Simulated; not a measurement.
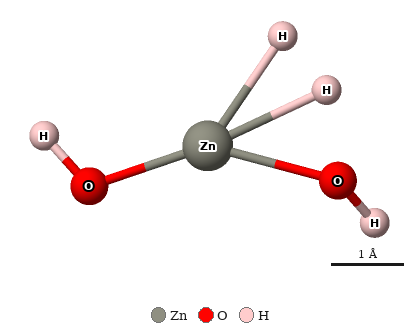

Figure 1. The starting structure (ball-and-stick view, seen on its broad side). Sticks mark near contacts.

**Run report: ZnH4O2, molecular dynamics (part 1 of 5)**

System: ZnH4O2.
Method: RKS r2SCAN/def2-SVP.

It belongs to a series of runs on one base structure; here: dynamics from the highest image of the converged band.

The input
```yaml
crystal:
  periodic: [false, false, false]
  atoms:
    - { symbol: Zn, position_ang: [0.294692, -0.19095, -0.006987] }
    - { symbol: O, position_ang: [-0.04178, 0.208701, 1.853732] }
    - { symbol: H, position_ang: [-0.719501, -0.260938, 2.362838] }
    - { symbol: O, position_ang: [-0.368686, -0.264841, -1.653969] }
    - { symbol: H, position_ang: [0.267632, -0.544228, -2.323558] }
    - { symbol: H, position_ang: [1.816875, -0.628616, 0.971073] }
    - { symbol: H, position_ang: [1.128869, -0.359726, 1.624672] }
basis:
  gaussian: { orbitals: def2-SVP }
hamiltonian:
  xc: r2scan
md:
  timestep: 0.5
  n_steps: 200
  ensemble: nve
  temperature: 100.0
  initial_velocities: maxwell_boltzmann
  seed: 11035
```

Machine: 2 threads of Intel Xeon (Sapphire Rapids), 32 GiB of memory available, shared host.

Launch command:
```bash
dft run input.yaml --threads 2 --pin off --max-ram 3072MiB --backend cpu --events-out ev --progress --plain --runs-dir out
```

Output
```
Engine: dft, x86_64-unknown-linux-gnu
Functional definition: r2SCAN
  parameter k0 = 0.174
  parameter k1 = 0.065
  parameter a1 = 4.9479
  exchange = r2scan_x(k0 = k0, k1 = k1, a1 = a1)
  correlation = r2scan_c
876 factors; their error is unknown
mean field evaluation 1: about -52553.4580 eV, gradient 8.4e1 eV
mean field evaluation 2: about -52472.0379 eV, gradient 2.0e2 eV
mean field evaluation 4: about -52564.3585 eV, gradient 2.5e1 eV
mean field evaluation 8: about -52565.4942 eV, gradient 4.6e-2 eV
mean field evaluation 16: about -52565.4580 eV, gradient 2.6e-5 eV
mean field -52565.45801182 eV, -1931.7449517873 hartree, gradient 2.6e-5 eV, S^2 0.000000; 0 other end points of the search recorded, 0 dependent functions left out
the calculation of the forces begins
reference -52565.45802651 eV, -1931.7449523270 hartree; 25, 25 occupied and 54, 54 virtual orbitals, 876 factors
md step     0: t =     0.00 fs  T =   100.0 K  F+E_penalty+E_count = -52565.45801182 eV  E_kin = 0.064630 eV  conserved = -52565.39338182 eV  (26 SCF iters)
these checks for a lower state are left out or cut short: starts, cluster_reference, orbital_swaps, neighbouring_geometries, increment
876 factors; their error is unknown
mean field -52565.45731014 eV, -1931.7449260009 hartree, gradient 2.0e-5 eV, S^2 0.000000; 0 other end points of the search recorded, 0 dependent functions left out
the calculation of the forces begins
reference -52565.45732482 eV, -1931.7449265404 hartree; 25, 25 occupied and 54, 54 virtual orbitals, 876 factors
md step     1: t =     0.50 fs  T =    98.9 K  F+E_penalty+E_count = -52565.45731014 eV  E_kin = 0.063937 eV  conserved = -52565.39337363 eV  (31 SCF iters)
[... from here on the SCF iterations and repeated set-up lines of each step are left out, up to the last step ...]
md step     2: t =     1.00 fs  T =    96.2 K  F+E_penalty+E_count = -52565.45553064 eV  E_kin = 0.062180 eV  conserved = -52565.39335056 eV  (31 SCF iters)
md step     3: t =     1.50 fs  T =    92.4 K  F+E_penalty+E_count = -52565.45303390 eV  E_kin = 0.059712 eV  conserved = -52565.39332225 eV  (31 SCF iters)
md step     4: t =     2.00 fs  T =    88.1 K  F+E_penalty+E_count = -52565.45026359 eV  E_kin = 0.056965 eV  conserved = -52565.39329899 eV  (31 SCF iters)
md step     5: t =     2.50 fs  T =    84.0 K  F+E_penalty+E_count = -52565.44758257 eV  E_kin = 0.054294 eV  conserved = -52565.39328831 eV  (30 SCF iters)
md step     6: t =     3.00 fs  T =    80.3 K  F+E_penalty+E_count = -52565.44516065 eV  E_kin = 0.051870 eV  conserved = -52565.39329093 eV  (30 SCF iters)
md step     7: t =     3.50 fs  T =    76.8 K  F+E_penalty+E_count = -52565.44296023 eV  E_kin = 0.049659 eV  conserved = -52565.39330161 eV  (30 SCF iters)
md step     8: t =     4.00 fs  T =    73.5 K  F+E_penalty+E_count = -52565.44081839 eV  E_kin = 0.047507 eV  conserved = -52565.39331118 eV  (32 SCF iters)
md step     9: t =     4.50 fs  T =    70.1 K  F+E_penalty+E_count = -52565.43859031 eV  E_kin = 0.045280 eV  conserved = -52565.39331073 eV  (32 SCF iters)
md step    10: t =     5.00 fs  T =    66.5 K  F+E_penalty+E_count = -52565.43628681 eV  E_kin = 0.042990 eV  conserved = -52565.39329641 eV  (31 SCF iters)
md step    11: t =     5.50 fs  T =    63.2 K  F+E_penalty+E_count = -52565.43413189 eV  E_kin = 0.040860 eV  conserved = -52565.39327199 eV  (31 SCF iters)
md step    12: t =     6.00 fs  T =    60.7 K  F+E_penalty+E_count = -52565.43249951 eV  E_kin = 0.039251 eV  conserved = -52565.39324881 eV  (31 SCF iters)
md step    13: t =     6.50 fs  T =    59.6 K  F+E_penalty+E_count = -52565.43174682 eV  E_kin = 0.038509 eV  conserved = -52565.39323810 eV  (31 SCF iters)
md step    14: t =     7.00 fs  T =    60.0 K  F+E_penalty+E_count = -52565.43203915 eV  E_kin = 0.038794 eV  conserved = -52565.39324477 eV  (31 SCF iters)
md step    15: t =     7.50 fs  T =    61.9 K  F+E_penalty+E_count = -52565.43327229 eV  E_kin = 0.040007 eV  conserved = -52565.39326499 eV  (31 SCF iters)
md step    16: t =     8.00 fs  T =    64.8 K  F+E_penalty+E_count = -52565.43514222 eV  E_kin = 0.041856 eV  conserved = -52565.39328580 eV  (27 SCF iters)
md step    17: t =     8.50 fs  T =    68.1 K  F+E_penalty+E_count = -52565.43733364 eV  E_kin = 0.044039 eV  conserved = -52565.39329483 eV  (31 SCF iters)
md step    18: t =     9.00 fs  T =    71.8 K  F+E_penalty+E_count = -52565.43971287 eV  E_kin = 0.046427 eV  conserved = -52565.39328556 eV  (31 SCF iters)
md step    19: t =     9.50 fs  T =    76.1 K  F+E_penalty+E_count = -52565.44243058 eV  E_kin = 0.049171 eV  conserved = -52565.39325991 eV  (31 SCF iters)
md step    20: t =    10.00 fs  T =    81.5 K  F+E_penalty+E_count = -52565.44589439 eV  E_kin = 0.052668 eV  conserved = -52565.39322604 eV  (31 SCF iters)
md step    21: t =    10.50 fs  T =    88.9 K  F+E_penalty+E_count = -52565.45064293 eV  E_kin = 0.057449 eV  conserved = -52565.39319403 eV  (31 SCF iters)
md step    22: t =    11.00 fs  T =    99.1 K  F+E_penalty+E_count = -52565.45719125 eV  E_kin = 0.064020 eV  conserved = -52565.39317101 eV  (31 SCF iters)
md step    23: t =    11.50 fs  T =   112.6 K  F+E_penalty+E_count = -52565.46591901 eV  E_kin = 0.072760 eV  conserved = -52565.39315881 eV  (31 SCF iters)
md step    24: t =    12.00 fs  T =   129.8 K  F+E_penalty+E_count = -52565.47704275 eV  E_kin = 0.083888 eV  conserved = -52565.39315429 eV  (31 SCF iters)
md step    25: t =    12.50 fs  T =   150.9 K  F+E_penalty+E_count = -52565.49067177 eV  E_kin = 0.097520 eV  conserved = -52565.39315154 eV  (30 SCF iters)
md step    26: t =    13.00 fs  T =   176.0 K  F+E_penalty+E_count = -52565.50690629 eV  E_kin = 0.113759 eV  conserved = -52565.39314741 eV  (30 SCF iters)
md step    27: t =    13.50 fs  T =   205.4 K  F+E_penalty+E_count = -52565.52589738 eV  E_kin = 0.132750 eV  conserved = -52565.39314730 eV  (30 SCF iters)
md step    28: t =    14.00 fs  T =   239.2 K  F+E_penalty+E_count = -52565.54777887 eV  E_kin = 0.154609 eV  conserved = -52565.39316956 eV  (30 SCF iters)
md step    29: t =    14.50 fs  T =   277.2 K  F+E_penalty+E_count = -52565.57241088 eV  E_kin = 0.179167 eV  conserved = -52565.39324405 eV  (30 SCF iters)
md step    30: t =    15.00 fs  T =   318.1 K  F+E_penalty+E_count = -52565.59896554 eV  E_kin = 0.205565 eV  conserved = -52565.39340070 eV  (30 SCF iters)
md step    31: t =    15.50 fs  T =   358.8 K  F+E_penalty+E_count = -52565.62553305 eV  E_kin = 0.231886 eV  conserved = -52565.39364669 eV  (30 SCF iters)
md step    32: t =    16.00 fs  T =   394.8 K  F+E_penalty+E_count = -52565.64908417 eV  E_kin = 0.255147 eV  conserved = -52565.39393744 eV  (30 SCF iters)
md step    33: t =    16.50 fs  T =   420.9 K  F+E_penalty+E_count = -52565.66620209 eV  E_kin = 0.272047 eV  conserved = -52565.39415472 eV  (29 SCF iters)
md step    34: t =    17.00 fs  T =   434.3 K  F+E_penalty+E_count = -52565.67483019 eV  E_kin = 0.280697 eV  conserved = -52565.39413334 eV  (27 SCF iters)
md step    35: t =    17.50 fs  T =   437.5 K  F+E_penalty+E_count = -52565.67654899 eV  E_kin = 0.282773 eV  conserved = -52565.39377578 eV  (30 SCF iters)
md step    36: t =    18.00 fs  T =   440.1 K  F+E_penalty+E_count = -52565.67766632 eV  E_kin = 0.284446 eV  conserved = -52565.39321998 eV  (29 SCF iters)
md step    37: t =    18.50 fs  T =   454.9 K  F+E_penalty+E_count = -52565.68688767 eV  E_kin = 0.294031 eV  conserved = -52565.39285677 eV  (29 SCF iters)
md step    38: t =    19.00 fs  T =   489.8 K  F+E_penalty+E_count = -52565.70961410 eV  E_kin = 0.316581 eV  conserved = -52565.39303358 eV  (29 SCF iters)
md step    39: t =    19.50 fs  T =   540.7 K  F+E_penalty+E_count = -52565.74313645 eV  E_kin = 0.349447 eV  conserved = -52565.39368904 eV  (29 SCF iters)
md step    40: t =    20.00 fs  T =   593.0 K  F+E_penalty+E_count = -52565.77762563 eV  E_kin = 0.383232 eV  conserved = -52565.39439401 eV  (28 SCF iters)
md step    41: t =    20.50 fs  T =   630.7 K  F+E_penalty+E_count = -52565.80234763 eV  E_kin = 0.407604 eV  conserved = -52565.39474384 eV  (28 SCF iters)
md step    42: t =    21.00 fs  T =   645.3 K  F+E_penalty+E_count = -52565.81169641 eV  E_kin = 0.417068 eV  conserved = -52565.39462833 eV  (28 SCF iters)
md step    43: t =    21.50 fs  T =   638.9 K  F+E_penalty+E_count = -52565.80709104 eV  E_kin = 0.412905 eV  conserved = -52565.39418559 eV  (27 SCF iters)
md step    44: t =    22.00 fs  T =   621.2 K  F+E_penalty+E_count = -52565.79513572 eV  E_kin = 0.401510 eV  conserved = -52565.39362537 eV  (27 SCF iters)
md step    45: t =    22.50 fs  T =   605.5 K  F+E_penalty+E_count = -52565.78446909 eV  E_kin = 0.391348 eV  conserved = -52565.39312092 eV  (27 SCF iters)
md step    46: t =    23.00 fs  T =   603.8 K  F+E_penalty+E_count = -52565.78300328 eV  E_kin = 0.390216 eV  conserved = -52565.39278727 eV  (27 SCF iters)
md step    47: t =    23.50 fs  T =   624.0 K  F+E_penalty+E_count = -52565.79601070 eV  E_kin = 0.403317 eV  conserved = -52565.39269387 eV  (28 SCF iters)
md step    48: t =    24.00 fs  T =   668.5 K  F+E_penalty+E_count = -52565.82493941 eV  E_kin = 0.432060 eV  conserved = -52565.39287940 eV  (28 SCF iters)
md step    49: t =    24.50 fs  T =   732.5 K  F+E_penalty+E_count = -52565.86679010 eV  E_kin = 0.473438 eV  conserved = -52565.39335165 eV  (28 SCF iters)
md step    50: t =    25.00 fs  T =   804.7 K  F+E_penalty+E_count = -52565.91414303 eV  E_kin = 0.520099 eV  conserved = -52565.39404418 eV  (27 SCF iters)
md step    51: t =    25.50 fs  T =   868.9 K  F+E_penalty+E_count = -52565.95636736 eV  E_kin = 0.561590 eV  conserved = -52565.39477765 eV  (27 SCF iters)
md step    52: t =    26.00 fs  T =   908.9 K  F+E_penalty+E_count = -52565.98263733 eV  E_kin = 0.587410 eV  conserved = -52565.39522690 eV  (28 SCF iters)
md step    53: t =    26.50 fs  T =   915.9 K  F+E_penalty+E_count = -52565.98699153 eV  E_kin = 0.591971 eV  conserved = -52565.39502009 eV  (28 SCF iters)
md step    54: t =    27.00 fs  T =   896.7 K  F+E_penalty+E_count = -52565.97362643 eV  E_kin = 0.579556 eV  conserved = -52565.39407075 eV  (27 SCF iters)
md step    55: t =    27.50 fs  T =   873.6 K  F+E_penalty+E_count = -52565.95751712 eV  E_kin = 0.564598 eV  conserved = -52565.39291899 eV  (28 SCF iters)
md step    56: t =    28.00 fs  T =   871.8 K  F+E_penalty+E_count = -52565.95596447 eV  E_kin = 0.563470 eV  conserved = -52565.39249412 eV  (28 SCF iters)
md step    57: t =    28.50 fs  T =   900.5 K  F+E_penalty+E_count = -52565.97516260 eV  E_kin = 0.581969 eV  conserved = -52565.39319384 eV  (28 SCF iters)
md step    58: t =    29.00 fs  T =   944.2 K  F+E_penalty+E_count = -52566.00463307 eV  E_kin = 0.610222 eV  conserved = -52565.39441117 eV  (28 SCF iters)
md step    59: t =    29.50 fs  T =   975.8 K  F+E_penalty+E_count = -52566.02585773 eV  E_kin = 0.630634 eV  conserved = -52565.39522331 eV  (28 SCF iters)
md step    60: t =    30.00 fs  T =   975.7 K  F+E_penalty+E_count = -52566.02580103 eV  E_kin = 0.630567 eV  conserved = -52565.39523377 eV  (28 SCF iters)
md step    61: t =    30.50 fs  T =   941.9 K  F+E_penalty+E_count = -52566.00336166 eV  E_kin = 0.608726 eV  conserved = -52565.39463582 eV  (28 SCF iters)
md step    62: t =    31.00 fs  T =   887.0 K  F+E_penalty+E_count = -52565.96707084 eV  E_kin = 0.573248 eV  conserved = -52565.39382328 eV  (27 SCF iters)
md step    63: t =    31.50 fs  T =   829.6 K  F+E_penalty+E_count = -52565.92928285 eV  E_kin = 0.536175 eV  conserved = -52565.39310748 eV  (28 SCF iters)
md step    64: t =    32.00 fs  T =   786.9 K  F+E_penalty+E_count = -52565.90120671 eV  E_kin = 0.508549 eV  conserved = -52565.39265810 eV  (28 SCF iters)
md step    65: t =    32.50 fs  T =   769.7 K  F+E_penalty+E_count = -52565.88998720 eV  E_kin = 0.497440 eV  conserved = -52565.39254754 eV  (27 SCF iters)
md step    66: t =    33.00 fs  T =   780.7 K  F+E_penalty+E_count = -52565.89737660 eV  E_kin = 0.504582 eV  conserved = -52565.39279435 eV  (27 SCF iters)
md step    67: t =    33.50 fs  T =   813.9 K  F+E_penalty+E_count = -52565.91941684 eV  E_kin = 0.526050 eV  conserved = -52565.39336706 eV  (28 SCF iters)
md step    68: t =    34.00 fs  T =   855.6 K  F+E_penalty+E_count = -52565.94708743 eV  E_kin = 0.552945 eV  conserved = -52565.39414276 eV  (28 SCF iters)
md step    69: t =    34.50 fs  T =   887.6 K  F+E_penalty+E_count = -52565.96849832 eV  E_kin = 0.573652 eV  conserved = -52565.39484616 eV  (28 SCF iters)
md step    70: t =    35.00 fs  T =   894.8 K  F+E_penalty+E_count = -52565.97338586 eV  E_kin = 0.578329 eV  conserved = -52565.39505688 eV  (28 SCF iters)
md step    71: t =    35.50 fs  T =   874.2 K  F+E_penalty+E_count = -52565.95945251 eV  E_kin = 0.565011 eV  conserved = -52565.39444199 eV  (28 SCF iters)
md step    72: t =    36.00 fs  T =   841.1 K  F+E_penalty+E_count = -52565.93679845 eV  E_kin = 0.543584 eV  conserved = -52565.39321476 eV  (28 SCF iters)
md step    73: t =    36.50 fs  T =   822.8 K  F+E_penalty+E_count = -52565.92404352 eV  E_kin = 0.531751 eV  conserved = -52565.39229268 eV  (28 SCF iters)
md step    74: t =    37.00 fs  T =   839.0 K  F+E_penalty+E_count = -52565.93477576 eV  E_kin = 0.542240 eV  conserved = -52565.39253561 eV  (27 SCF iters)
md step    75: t =    37.50 fs  T =   884.5 K  F+E_penalty+E_count = -52565.96543005 eV  E_kin = 0.571676 eV  conserved = -52565.39375371 eV  (28 SCF iters)
md step    76: t =    38.00 fs  T =   933.0 K  F+E_penalty+E_count = -52565.99796111 eV  E_kin = 0.603024 eV  conserved = -52565.39493668 eV  (28 SCF iters)
md step    77: t =    38.50 fs  T =   957.6 K  F+E_penalty+E_count = -52566.01424332 eV  E_kin = 0.618896 eV  conserved = -52565.39534702 eV  (28 SCF iters)
md step    78: t =    39.00 fs  T =   947.3 K  F+E_penalty+E_count = -52566.00724489 eV  E_kin = 0.612260 eV  conserved = -52565.39498450 eV  (28 SCF iters)
md step    79: t =    39.50 fs  T =   909.1 K  F+E_penalty+E_count = -52565.98176918 eV  E_kin = 0.587528 eV  conserved = -52565.39424145 eV  (28 SCF iters)
md step    80: t =    40.00 fs  T =   859.4 K  F+E_penalty+E_count = -52565.94894728 eV  E_kin = 0.555459 eV  conserved = -52565.39348852 eV  (28 SCF iters)
md step    81: t =    40.50 fs  T =   816.3 K  F+E_penalty+E_count = -52565.92050417 eV  E_kin = 0.527567 eV  conserved = -52565.39293755 eV  (27 SCF iters)
md step    82: t =    41.00 fs  T =   793.0 K  F+E_penalty+E_count = -52565.90519719 eV  E_kin = 0.512516 eV  conserved = -52565.39268145 eV  (26 SCF iters)
md step    83: t =    41.50 fs  T =   795.9 K  F+E_penalty+E_count = -52565.90712371 eV  E_kin = 0.514368 eV  conserved = -52565.39275577 eV  (27 SCF iters)
md step    84: t =    42.00 fs  T =   823.0 K  F+E_penalty+E_count = -52565.92507206 eV  E_kin = 0.531911 eV  conserved = -52565.39316093 eV  (27 SCF iters)
md step    85: t =    42.50 fs  T =   864.6 K  F+E_penalty+E_count = -52565.95260712 eV  E_kin = 0.558771 eV  conserved = -52565.39383564 eV  (27 SCF iters)
md step    86: t =    43.00 fs  T =   904.6 K  F+E_penalty+E_count = -52565.97927291 eV  E_kin = 0.584675 eV  conserved = -52565.39459820 eV  (28 SCF iters)
md step    87: t =    43.50 fs  T =   926.2 K  F+E_penalty+E_count = -52565.99372847 eV  E_kin = 0.598627 eV  conserved = -52565.39510105 eV  (28 SCF iters)
md step    88: t =    44.00 fs  T =   919.6 K  F+E_penalty+E_count = -52565.98926027 eV  E_kin = 0.594341 eV  conserved = -52565.39491910 eV  (28 SCF iters)
md step    89: t =    44.50 fs  T =   891.3 K  F+E_penalty+E_count = -52565.96995845 eV  E_kin = 0.576058 eV  conserved = -52565.39390037 eV  (28 SCF iters)
md step    90: t =    45.00 fs  T =   865.9 K  F+E_penalty+E_count = -52565.95222496 eV  E_kin = 0.559635 eV  conserved = -52565.39258978 eV  (28 SCF iters)
md step    91: t =    45.50 fs  T =   872.6 K  F+E_penalty+E_count = -52565.95603174 eV  E_kin = 0.563989 eV  conserved = -52565.39204294 eV  (28 SCF iters)
md step    92: t =    46.00 fs  T =   923.2 K  F+E_penalty+E_count = -52565.98948511 eV  E_kin = 0.596693 eV  conserved = -52565.39279220 eV  (28 SCF iters)
md step    93: t =    46.50 fs  T =  1001.2 K  F+E_penalty+E_count = -52566.04128586 eV  E_kin = 0.647075 eV  conserved = -52565.39421038 eV  (28 SCF iters)
md step    94: t =    47.00 fs  T =  1074.4 K  F+E_penalty+E_count = -52566.08965415 eV  E_kin = 0.694413 eV  conserved = -52565.39524115 eV  (27 SCF iters)
md step    95: t =    47.50 fs  T =  1117.8 K  F+E_penalty+E_count = -52566.11784732 eV  E_kin = 0.722449 eV  conserved = -52565.39539794 eV  (28 SCF iters)
md step    96: t =    48.00 fs  T =  1125.2 K  F+E_penalty+E_count = -52566.12208833 eV  E_kin = 0.727215 eV  conserved = -52565.39487286 eV  (28 SCF iters)
md step    97: t =    48.50 fs  T =  1106.8 K  F+E_penalty+E_count = -52566.10943756 eV  E_kin = 0.715347 eV  conserved = -52565.39409102 eV  (28 SCF iters)
md step    98: t =    49.00 fs  T =  1080.3 K  F+E_penalty+E_count = -52566.09156068 eV  E_kin = 0.698175 eV  conserved = -52565.39338545 eV  (28 SCF iters)
md step    99: t =    49.50 fs  T =  1062.2 K  F+E_penalty+E_count = -52566.07940584 eV  E_kin = 0.686471 eV  conserved = -52565.39293469 eV  (28 SCF iters)
md step   100: t =    50.00 fs  T =  1063.4 K  F+E_penalty+E_count = -52566.08010522 eV  E_kin = 0.687286 eV  conserved = -52565.39281924 eV  (28 SCF iters)
md step   101: t =    50.50 fs  T =  1086.9 K  F+E_penalty+E_count = -52566.09550163 eV  E_kin = 0.702433 eV  conserved = -52565.39306813 eV  (28 SCF iters)
md step   102: t =    51.00 fs  T =  1126.4 K  F+E_penalty+E_count = -52566.12167163 eV  E_kin = 0.728016 eV  conserved = -52565.39365590 eV  (28 SCF iters)
md step   103: t =    51.50 fs  T =  1168.3 K  F+E_penalty+E_count = -52566.14950592 eV  E_kin = 0.755057 eV  conserved = -52565.39444915 eV  (28 SCF iters)
md step   104: t =    52.00 fs  T =  1194.5 K  F+E_penalty+E_count = -52566.16710994 eV  E_kin = 0.771974 eV  conserved = -52565.39513611 eV  (28 SCF iters)
md step   105: t =    52.50 fs  T =  1190.8 K  F+E_penalty+E_count = -52566.16487842 eV  E_kin = 0.769628 eV  conserved = -52565.39525084 eV  (28 SCF iters)
md step   106: t =    53.00 fs  T =  1157.4 K  F+E_penalty+E_count = -52566.14247351 eV  E_kin = 0.748008 eV  conserved = -52565.39446556 eV  (28 SCF iters)
md step   107: t =    53.50 fs  T =  1113.9 K  F+E_penalty+E_count = -52566.11304271 eV  E_kin = 0.719942 eV  conserved = -52565.39310114 eV  (28 SCF iters)
md step   108: t =    54.00 fs  T =  1091.5 K  F+E_penalty+E_count = -52566.09762223 eV  E_kin = 0.705422 eV  conserved = -52565.39220013 eV  (28 SCF iters)
md step   109: t =    54.50 fs  T =  1109.6 K  F+E_penalty+E_count = -52566.10973165 eV  E_kin = 0.717164 eV  conserved = -52565.39256795 eV  (28 SCF iters)
md step   110: t =    55.00 fs  T =  1160.7 K  F+E_penalty+E_count = -52566.14395618 eV  E_kin = 0.750144 eV  conserved = -52565.39381228 eV  (28 SCF iters)
md step   111: t =    55.50 fs  T =  1217.1 K  F+E_penalty+E_count = -52566.18144656 eV  E_kin = 0.786591 eV  conserved = -52565.39485579 eV  (28 SCF iters)
md step   112: t =    56.00 fs  T =  1253.8 K  F+E_penalty+E_count = -52566.20546777 eV  E_kin = 0.810359 eV  conserved = -52565.39510888 eV  (28 SCF iters)
md step   113: t =    56.50 fs  T =  1262.6 K  F+E_penalty+E_count = -52566.21074219 eV  E_kin = 0.816013 eV  conserved = -52565.39472954 eV  (28 SCF iters)
md step   114: t =    57.00 fs  T =  1250.0 K  F+E_penalty+E_count = -52566.20197539 eV  E_kin = 0.807847 eV  conserved = -52565.39412846 eV  (26 SCF iters)
```

The r2SCAN/def2-SVP dynamics run behind this (7 atoms in its input) took 4.4 min of wall time on 2 threads of Intel Xeon Platinum 8488C (Sapphire Rapids). The machine was shared, and the program was a development build.
